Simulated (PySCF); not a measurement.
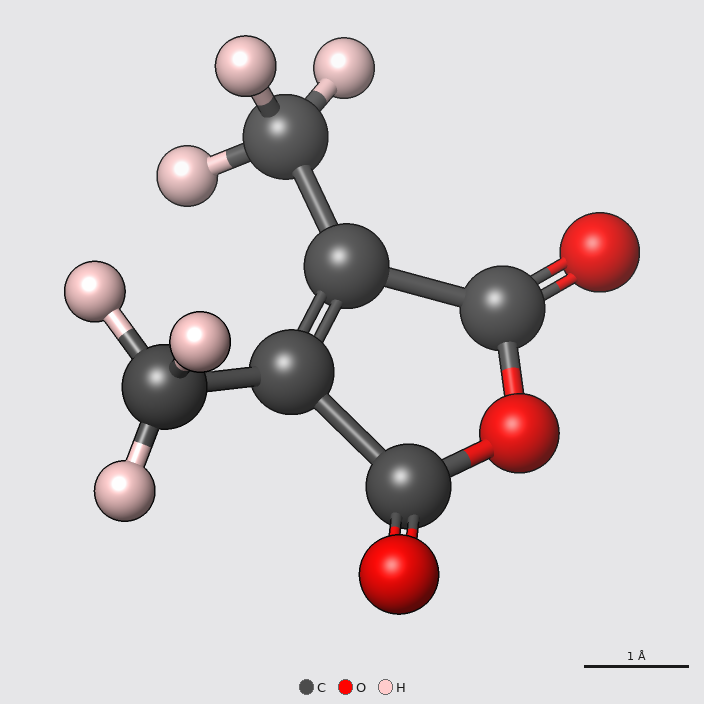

Rendered structure (ball-and-stick style). Double and triple bonds are drawn as two and three sticks.

Geometry: a frame of a GFN2-xTB molecular-dynamics simulation, not a minimum.

Description:

Formula C₆H₆O₃. Its SMILES string is `CC1=C(C)C(=O)OC1=O`. Independent rings (smallest set): 1 of 5 members. Among its groups: alkene. Coordination, clear cases only: 1 C tetrahedral; 3 C trigonal planar; 1 O bent.

Timing: the PBE0/pcSseg-1 NMR shielding run behind this (15 atoms in its input) took 64 s of wall time on one thread (processor not recorded).
